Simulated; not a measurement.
Molecular dynamics of C₃H₈BNSi (part 2 of 3)

Continued. System: C₃H₈BNSi. Method: RKS r2SCANh/STO-3G. It belongs to a series of runs on one base structure; here: dynamics from the start.

Geometry of the input (Å):
```
B  -0.6357  -1.1595  -0.9310
C  -0.0459  -0.4404  0.2444
C  1.4198  -0.5865  0.6899
Si -0.4944  1.0195  -1.1661
C  -0.7293  0.8511  0.6596
N  -1.1452  1.4786  1.7213
H  -1.7919  -1.1438  -1.0953
H  0.0284  -1.9017  -1.5327
H  1.4187  -1.0930  1.6674
H  1.9853  -1.2049  -0.0169
H  1.9227  0.3819  0.8177
H  0.7023  1.7200  -1.5624
H  -1.6364  1.2461  -2.0176
H  -1.0113  0.8033  2.5504
```

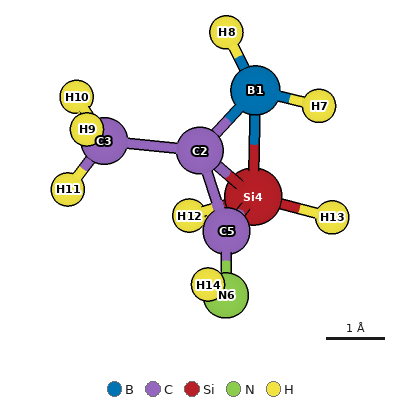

Fig. 1: The geometry at step 12 of the log (ball-and-stick view, seen at a tilt; atoms are numbered from 1 in the order of the input).

Trajectory as extended XYZ, continued
```
14
Properties=species:S:1:pos:R:3:forces:R:3 step=4 time_fs=2.0 energy=-13121.35003 temperature=803.0
B    -0.6392   -1.1595   -0.9427   -1.5533   0.3102  -0.0183
C    -0.0642   -0.4372    0.2343    1.8188  -0.5759   0.4857
C     1.4423   -0.5938    0.7089    0.2496   1.3843   0.3545
Si   -0.5032    1.0183   -1.1734    0.1792  -0.3582   0.4699
C    -0.7276    0.8340    0.6475   -0.6175   1.0967   1.8644
N    -1.1385    1.4861    1.7221    0.1246   0.0431  -1.7567
H    -1.8671   -1.0922   -1.0570    1.7840  -0.3580  -0.0945
H     0.0576   -1.9101   -1.5022   -0.3554   0.0072  -0.1734
H     1.4376   -1.1366    1.6690   -0.1102  -0.0710  -0.1617
H     2.1104   -1.1058    0.0190   -0.4452  -0.7974  -0.5244
H     2.0184    0.3591    0.8978   -1.2910  -0.4462  -0.0008
H     0.7078    1.6969   -1.4895    0.3339   0.2955  -0.2965
H    -1.6597    1.3290   -1.9376   -0.3916   0.0915  -0.4426
H    -1.0683    0.8476    2.5684    0.2743  -0.6220   0.2943
14
Properties=species:S:1:pos:R:3:forces:R:3 step=5 time_fs=2.5 energy=-13121.23325 temperature=728.2
B    -0.6408   -1.1594   -0.9457   -1.6663   0.3822   0.0152
C    -0.0681   -0.4366    0.2320    2.1597  -0.7058   0.5886
C     1.4480   -0.5951    0.7138    0.3695   1.4365   0.2864
Si   -0.5053    1.0180   -1.1752    0.1989  -0.3948   0.4923
C    -0.7275    0.8302    0.6452   -0.7225   1.3036   2.2071
N    -1.1367    1.4880    1.7217    0.1472  -0.0186  -1.9542
H    -1.8773   -1.0809   -1.0478    1.9541  -0.4386  -0.1477
H     0.0633   -1.9122   -1.4954   -0.4334   0.0172  -0.2075
H     1.4418   -1.1479    1.6687   -0.1305  -0.0892  -0.1993
H     2.1399   -1.0849    0.0253   -0.6504  -0.8601  -0.5096
H     2.0362    0.3511    0.9177   -1.4937  -0.4070   0.0147
H     0.7108    1.6925   -1.4726    0.3545   0.3329  -0.3432
H    -1.6674    1.3501   -1.9198   -0.4015   0.0972  -0.4788
H    -1.0812    0.8557    2.5744    0.3144  -0.6557   0.2358
14
Properties=species:S:1:pos:R:3:forces:R:3 step=6 time_fs=3.0 energy=-13121.12568 temperature=659.1
B    -0.6428   -1.1592   -0.9486   -1.6692   0.4476   0.0603
C    -0.0715   -0.4361    0.2298    2.4529  -0.8220   0.6859
C     1.4538   -0.5961    0.7188    0.4780   1.3818   0.1637
Si   -0.5074    1.0176   -1.1769    0.2088  -0.3981   0.4780
C    -0.7274    0.8266    0.6434   -0.7997   1.4721   2.4815
N    -1.1350    1.4898    1.7210    0.1588  -0.1119  -2.0337
H    -1.8828   -1.0706   -1.0389    2.0114  -0.5095  -0.2061
H     0.0679   -1.9142   -1.4890   -0.5044   0.0291  -0.2388
H     1.4457   -1.1593    1.6679   -0.1476  -0.1078  -0.2332
H     2.1679   -1.0661    0.0304   -0.8800  -0.8808  -0.4501
H     2.0506    0.3421    0.9378   -1.6303  -0.3053   0.0382
H     0.7146    1.6890   -1.4566    0.3402   0.3507  -0.3782
H    -1.6762    1.3715   -1.9031   -0.3661   0.0882  -0.4825
H    -1.0934    0.8622    2.5810    0.3472  -0.6340   0.1149
14
Properties=species:S:1:pos:R:3:forces:R:3 step=7 time_fs=3.5 energy=-13121.03387 temperature=600.1
B    -0.6451   -1.1589   -0.9515   -1.5654   0.5055   0.1155
C    -0.0745   -0.4359    0.2277    2.6988  -0.9217   0.7789
C     1.4596   -0.5968    0.7238    0.5499   1.2392   0.0031
Si   -0.5096    1.0172   -1.1786    0.2111  -0.3666   0.4335
C    -0.7276    0.8233    0.6420   -0.8469   1.5987   2.6825
N    -1.1332    1.4917    1.7199    0.1562  -0.2271  -2.0059
H    -1.8835   -1.0616   -1.0306    1.9574  -0.5686  -0.2670
H     0.0713   -1.9162   -1.4833   -0.5667   0.0414  -0.2681
H     1.4492   -1.1710    1.6665   -0.1615  -0.1265  -0.2628
H     2.1937   -1.0494    0.0344   -1.1136  -0.8712  -0.3639
H     2.0610    0.3324    0.9579   -1.6985  -0.1484   0.0696
H     0.7192    1.6862   -1.4415    0.2910   0.3491  -0.4025
H    -1.6857    1.3931   -1.8875   -0.2876   0.0627  -0.4572
H    -1.1048    0.8672    2.5879    0.3758  -0.5664  -0.0555
14
Properties=species:S:1:pos:R:3:forces:R:3 step=8 time_fs=4.0 energy=-13120.96041 temperature=552.7
B    -0.6478   -1.1585   -0.9544   -1.3572   0.5554   0.1792
C    -0.0769   -0.4358    0.2258    2.8981  -1.0023   0.8686
C     1.4656   -0.5972    0.7288    0.5617   1.0282  -0.1781
Si   -0.5117    1.0168   -1.1802    0.2092  -0.3024   0.3677
C    -0.7279    0.8203    0.6412   -0.8630   1.6814   2.8074
N    -1.1314    1.4935    1.7185    0.1377  -0.3509  -1.8907
H    -1.8795   -1.0539   -1.0228    1.7927  -0.6142  -0.3278
H     0.0734   -1.9181   -1.4781   -0.6184   0.0526  -0.2963
H     1.4524   -1.1831    1.6645   -0.1725  -0.1445  -0.2878
H     2.2168   -1.0348    0.0375   -1.3292  -0.8409  -0.2684
H     2.0673    0.3223    0.9782   -1.6988   0.0542   0.1085
H     0.7246    1.6843   -1.4273    0.2101   0.3299  -0.4181
H    -1.6960    1.4148   -1.8731   -0.1727   0.0206  -0.4090
H    -1.1152    0.8708    2.5947    0.4023  -0.4670  -0.2553
14
Properties=species:S:1:pos:R:3:forces:R:3 step=9 time_fs=4.5 energy=-13120.90479 temperature=516.8
B    -0.6508   -1.1579   -0.9573   -1.0460   0.5972   0.2499
C    -0.0787   -0.4359    0.2240    3.0521  -1.0624   0.9561
C     1.4717   -0.5974    0.7338    0.4960   0.7678  -0.3641
Si   -0.5137    1.0163   -1.1818    0.2063  -0.2107   0.2909
C    -0.7284    0.8177    0.6410   -0.8475   1.7196   2.8552
N    -1.1296    1.4953    1.7167    0.1032  -0.4691  -1.7119
H    -1.8712   -1.0477   -1.0159    1.5169  -0.6442  -0.3860
H     0.0740   -1.9198   -1.4737   -0.6576   0.0609  -0.3243
H     1.4551   -1.1954    1.6619   -0.1805  -0.1606  -0.3080
H     2.2368   -1.0221    0.0400   -1.5072  -0.7971  -0.1784
H     2.0696    0.3123    0.9987   -1.6357   0.2900   0.1539
H     0.7304    1.6832   -1.4142    0.1037   0.2963  -0.4268
H    -1.7067    1.4366   -1.8596   -0.0312  -0.0365  -0.3450
H    -1.1247    0.8733    2.6008    0.4276  -0.3511  -0.4616
14
Properties=species:S:1:pos:R:3:forces:R:3 step=10 time_fs=5.0 energy=-13120.86433 temperature=490.6
B    -0.6540   -1.1572   -0.9601   -0.6341   0.6307   0.3256
C    -0.0800   -0.4362    0.2224    3.1617  -1.1010   1.0421
C     1.4779   -0.5975    0.7387    0.3445   0.4777  -0.5415
Si   -0.5158    1.0159   -1.1834    0.2058  -0.0989   0.2131
C    -0.7290    0.8154    0.6413   -0.8005   1.7132   2.8267
N    -1.1278    1.4970    1.7147    0.0536  -0.5685  -1.4935
H    -1.8593   -1.0430   -1.0098    1.1308  -0.6569  -0.4393
H     0.0731   -1.9214   -1.4701   -0.6824   0.0648  -0.3527
H     1.4574   -1.2082    1.6585   -0.1857  -0.1735  -0.3235
H     2.2532   -1.0114    0.0420   -1.6323  -0.7439  -0.1049
H     2.0680    0.3031    1.0196   -1.5179   0.5430   0.2037
H     0.7365    1.6828   -1.4020   -0.0203   0.2522  -0.4308
H    -1.7175    1.4583   -1.8469    0.1253  -0.1054  -0.2729
H    -1.1332    0.8749    2.6058    0.4514  -0.2334  -0.6521
14
Properties=species:S:1:pos:R:3:forces:R:3 step=11 time_fs=5.5 energy=-13120.83536 temperature=471.9
B    -0.6574   -1.1564   -0.9628   -0.1282   0.6563   0.4041
C    -0.0805   -0.4367    0.2211    3.2282  -1.1183   1.1266
C     1.4842   -0.5975    0.7435    0.1093   0.1807  -0.6982
Si   -0.5178    1.0154   -1.1850    0.2095   0.0237   0.1431
C    -0.7298    0.8135    0.6422   -0.7229   1.6632   2.7240
N    -1.1259    1.4986    1.7124   -0.0088  -0.6385  -1.2565
H    -1.8447   -1.0399   -1.0049    0.6404  -0.6510  -0.4851
H     0.0704   -1.9229   -1.4673   -0.6911   0.0628  -0.3822
H     1.4593   -1.2213    1.6543   -0.1880  -0.1815  -0.3340
H     2.2657   -1.0025    0.0438   -1.6941  -0.6839  -0.0554
H     2.0627    0.2951    1.0410   -1.3593   0.7924   0.2536
H     0.7426    1.6830   -1.3909   -0.1530   0.2021  -0.4320
H    -1.7279    1.4798   -1.8349    0.2852  -0.1821  -0.1997
H    -1.1406    0.8761    2.6093    0.4728  -0.1258  -0.8083
14
Properties=species:S:1:pos:R:3:forces:R:3 step=12 time_fs=6.0 energy=-13120.81438 temperature=458.3
B    -0.6608   -1.1555   -0.9655    0.4552   0.6755   0.4827
C    -0.0805   -0.4375    0.2200    3.2526  -1.1151   1.2096
C     1.4905   -0.5975    0.7481   -0.1979  -0.0962  -0.8216
Si   -0.5199    1.0149   -1.1865    0.2185   0.1476   0.0877
C    -0.7308    0.8119    0.6436   -0.6162   1.5716   2.5501
N    -1.1241    1.5000    1.7098   -0.0815  -0.6716  -1.0173
H    -1.8285   -1.0384   -1.0010    0.0616  -0.6267  -0.5210
H     0.0662   -1.9242   -1.4654   -0.6823   0.0537  -0.4131
H     1.4607   -1.2349    1.6493   -0.1873  -0.1834  -0.3392
H     2.2741   -0.9952    0.0455   -1.6867  -0.6191  -0.0353
H     2.0542    0.2890    1.0630   -1.1783   1.0123   0.2966
H     0.7483    1.6837   -1.3809   -0.2852   0.1503  -0.4316
H    -1.7377    1.5008   -1.8234    0.4375  -0.2619  -0.1315
H    -1.1468    0.8769    2.6109    0.4901  -0.0371  -0.9161
14
Properties=species:S:1:pos:R:3:forces:R:3 step=13 time_fs=6.5 energy=-13120.79933 temperature=448.7
B    -0.6641   -1.1543   -0.9680    1.0831   0.6915   0.5584
C    -0.0798   -0.4385    0.2191    3.2361  -1.0928   1.2905
C     1.4967   -0.5974    0.7526   -0.5587  -0.3222  -0.8977
Si   -0.5219    1.0144   -1.1881    0.2326   0.2640   0.0518
C    -0.7319    0.8106    0.6456   -0.4823   1.4408   2.3091
N    -1.1222    1.5014    1.7071   -0.1620  -0.6628  -0.7880
H    -1.8122   -1.0384   -0.9985   -0.5726  -0.5863  -0.5447
H     0.0603   -1.9254   -1.4645   -0.6551   0.0367  -0.4454
H     1.4617   -1.2490    1.6435   -0.1837  -0.1779  -0.3389
H     2.2785   -0.9894    0.0471   -1.6080  -0.5513  -0.0478
H     2.0429    0.2854    1.0858   -0.9958   1.1732   0.3225
H     0.7533    1.6847   -1.3718   -0.4088   0.1007  -0.4309
H    -1.7465    1.5212   -1.8122    0.5732  -0.3402  -0.0727
H    -1.1519    0.8776    2.6102    0.5020   0.0265  -0.9662
14
Properties=species:S:1:pos:R:3:forces:R:3 step=14 time_fs=7.0 energy=-13120.79044 temperature=443.1
B    -0.6671   -1.1531   -0.9704    1.7025   0.7093   0.6285
C    -0.0784   -0.4397    0.2185    3.1806  -1.0536   1.3686
C     1.5029   -0.5975    0.7569   -0.9517  -0.4670  -0.9119
Si   -0.5239    1.0140   -1.1896    0.2508   0.3646   0.0382
C    -0.7331    0.8096    0.6480   -0.3236   1.2743   2.0058
N    -1.1204    1.5026    1.7043   -0.2479  -0.6099  -0.5769
H    -1.7973   -1.0397   -0.9972   -1.2089  -0.5347  -0.5544
H     0.0528   -1.9265   -1.4647   -0.6090   0.0118  -0.4791
H     1.4622   -1.2634    1.6369   -0.1770  -0.1642  -0.3325
H     2.2790   -0.9849    0.0486   -1.4596  -0.4830  -0.0948
H     2.0292    0.2846    1.1093   -0.8318   1.2466   0.3191
H     0.7573    1.6860   -1.3638   -0.5166   0.0567  -0.4304
H    -1.7538    1.5408   -1.8012    0.6852  -0.4127  -0.0267
H    -1.1558    0.8784    2.6072    0.5070   0.0615  -0.9535
14
Properties=species:S:1:pos:R:3:forces:R:3 step=15 time_fs=7.5 energy=-13120.79018 temperature=443.2
B    -0.6698   -1.1516   -0.9727    2.2412   0.7352   0.6899
C    -0.0764   -0.4411    0.2181    3.0884  -0.9996   1.4429
C     1.5088   -0.5976    0.7610   -1.3574  -0.5072  -0.8528
Si   -0.5258    1.0135   -1.1911    0.2720   0.4428   0.0478
C    -0.7343    0.8088    0.6508   -0.1432   1.0763   1.6462
N    -1.1187    1.5038    1.7014   -0.3369  -0.5124  -0.3887
H    -1.7853   -1.0424   -0.9972   -1.7743  -0.4792  -0.5490
H     0.0439   -1.9275   -1.4660   -0.5449  -0.0205  -0.5134
H     1.4623   -1.2783    1.6295   -0.1674  -0.1421  -0.3197
H     2.2760   -0.9816    0.0498   -1.2476  -0.4161  -0.1757
H     2.0135    0.2867    1.1335   -0.6996   1.2111   0.2748
H     0.7601    1.6874   -1.3568   -0.6029   0.0210  -0.4305
H    -1.7595    1.5593   -1.7902    0.7683  -0.4755   0.0046
H    -1.1585    0.8793    2.6020    0.5044   0.0663  -0.8765
14
Properties=species:S:1:pos:R:3:forces:R:3 step=16 time_fs=8.0 energy=-13120.80179 temperature=450.9
B    -0.6720   -1.1500   -0.9748    2.6191   0.7744   0.7397
C    -0.0738   -0.4427    0.2180    2.9623  -0.9334   1.5122
C     1.5145   -0.5978    0.7650   -1.7606  -0.4343  -0.7161
Si   -0.5278    1.0132   -1.1927    0.2950   0.4932   0.0805
C    -0.7356    0.8083    0.6539    0.0556   0.8519   1.2374
N    -1.1170    1.5048    1.6984   -0.4274  -0.3725  -0.2256
H    -1.7775   -1.0462   -0.9986   -2.1869  -0.4278  -0.5279
H     0.0337   -1.9286   -1.4686   -0.4647  -0.0582  -0.5470
H     1.4620   -1.2935    1.6213   -0.1548  -0.1119  -0.3002
H     2.2701   -0.9792    0.0506   -0.9832  -0.3518  -0.2865
H     1.9961    0.2917    1.1584   -0.6032   1.0592   0.1822
H     0.7615    1.6889   -1.3509   -0.6636  -0.0044  -0.4313
H    -1.7634    1.5768   -1.7792    0.8188  -0.5256   0.0201
H    -1.1600    0.8804    2.5947    0.4936   0.0412  -0.7374
14
Properties=species:S:1:pos:R:3:forces:R:3 step=17 time_fs=8.5 energy=-13120.82670 temperature=467.0
B    -0.6736   -1.1483   -0.9768    2.7685   0.8284   0.7746
C    -0.0705   -0.4445    0.2183    2.8059  -0.8574   1.5753
C     1.5198   -0.5982    0.7688   -2.1509  -0.2591  -0.5104
Si   -0.5297    1.0128   -1.1942    0.3188   0.5123   0.1350
C    -0.7368    0.8079    0.6573    0.2686   0.6067   0.7876
N    -1.1153    1.5058    1.6953   -0.5176  -0.1946  -0.0864
H    -1.7749   -1.0510   -1.0012   -2.3760  -0.3859  -0.4912
H     0.0223   -1.9299   -1.4724   -0.3723  -0.0980  -0.5779
H     1.4613   -1.3090    1.6124   -0.1395  -0.0744  -0.2742
H     2.2618   -0.9777    0.0508   -0.6834  -0.2894  -0.4181
H     1.9772    0.2993    1.1838   -0.5358   0.8010   0.0411
H     0.7612    1.6904   -1.3459   -0.6958  -0.0180  -0.4326
H    -1.7654    1.5930   -1.7682    0.8346  -0.5603   0.0196
H    -1.1602    0.8816    2.5856    0.4749  -0.0112  -0.5424
14
Properties=species:S:1:pos:R:3:forces:R:3 step=18 time_fs=9.0 energy=-13120.86221 temperature=489.7
B    -0.6745   -1.1463   -0.9786    2.6584   0.8918   0.7909
C    -0.0668   -0.4465    0.2188    2.6230  -0.7742   1.6305
C     1.5247   -0.5985    0.7725   -2.5192  -0.0114  -0.2589
Si   -0.5316    1.0125   -1.1957    0.3428   0.4977   0.2093
C    -0.7380    0.8077    0.6609    0.4912   0.3472   0.3067
N    -1.1138    1.5068    1.6923   -0.6064   0.0136   0.0337
H    -1.7780   -1.0568   -1.0051   -2.3059  -0.3543  -0.4390
H     0.0101   -1.9314   -1.4777   -0.2733  -0.1347  -0.6029
H     1.4603   -1.3246    1.6028   -0.1215  -0.0308  -0.2420
H     2.2519   -0.9769    0.0499   -0.3713  -0.2254  -0.5552
H     1.9571    0.3088    1.2093   -0.4835   0.4632  -0.1399
H     0.7593    1.6918   -1.3421   -0.6980  -0.0193  -0.4342
H    -1.7653    1.6079   -1.7571    0.8147  -0.5779   0.0034
H    -1.1594    0.8827    2.5751    0.4490  -0.0855  -0.3025
14
Properties=species:S:1:pos:R:3:forces:R:3 step=19 time_fs=9.5 energy=-13120.90107 temperature=514.6
B    -0.6749   -1.1442   -0.9802    2.3072   0.9526   0.7844
C    -0.0624   -0.4486    0.2197    2.4176  -0.6862   1.6762
C     1.5291   -0.5989    0.7761   -2.8547   0.2657   0.0024
Si   -0.5334    1.0123   -1.1972    0.3667   0.4487   0.3010
C    -0.7392    0.8075    0.6645    0.7184   0.0803  -0.1937
N    -1.1123    1.5077    1.6892   -0.6928   0.2405   0.1431
H    -1.7866   -1.0634   -1.0099   -1.9891  -0.3284  -0.3722
H    -0.0028   -1.9332   -1.4844   -0.1748  -0.1620  -0.6177
H     1.4591   -1.3403    1.5927   -0.1011   0.0174  -0.2043
H     2.2410   -0.9767    0.0477   -0.0741  -0.1536  -0.6765
H     1.9359    0.3194    1.2344   -0.4301   0.0831  -0.3448
H     0.7557    1.6931   -1.3392   -0.6699  -0.0079  -0.4360
H    -1.7633    1.6214   -1.7460    0.7591  -0.5772  -0.0277
H    -1.1575    0.8837    2.5640    0.4175  -0.1730  -0.0341
```

Run time: the r2SCANh/STO-3G dynamics run behind this (14 atoms in its input) needed 1.9 min of wall time on one thread of Arm Neoverse V2. Command: `dft run input.yaml --threads 1 --pin off --max-ram 2048MiB --backend cpu --events-out ev --progress --plain --runs-dir out`. The host was shared, and the program was a development build.
